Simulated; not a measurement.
# Band structure of 1T-GeI₂ monolayer

1T-GeI₂ monolayer, a = 4.217 Å in the plane. The bands below were calculated with the PBE functional (a plane-wave cutoff of 420 eV and 12 × 12 × 1 k-points). Zero is the top of the valence band.

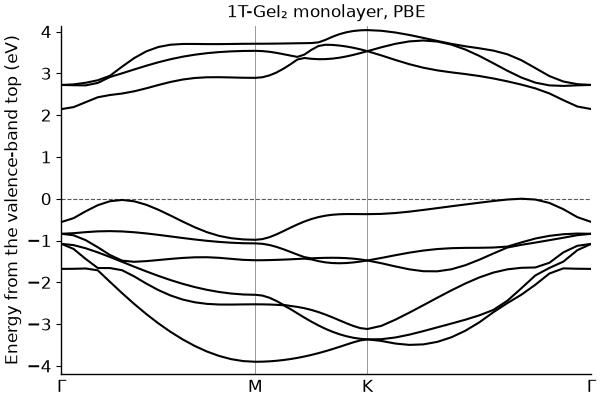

## Questions

1. Where on the path does the valence band peak?
2. Where is the bottom of the conduction band?
3. Is the gap on this path direct, and how large is it?

## Answers

1. Between Γ and K (about 31 % of the way from Γ).
2. At Γ.
3. Indirect, 2.14 eV; the smallest vertical gap is 2.54 eV.

Gaps from PBE tend to fall short of measured ones, often by a third or more. Spin–orbit coupling is left out.

Run time: 22 s on 2 threads of Arm Neoverse V1, shared host (SCF, bands and DOS, PBE-D3(BJ), GeI2, 3 atoms, k-mesh 12×12×1, cutoff 420 eV).
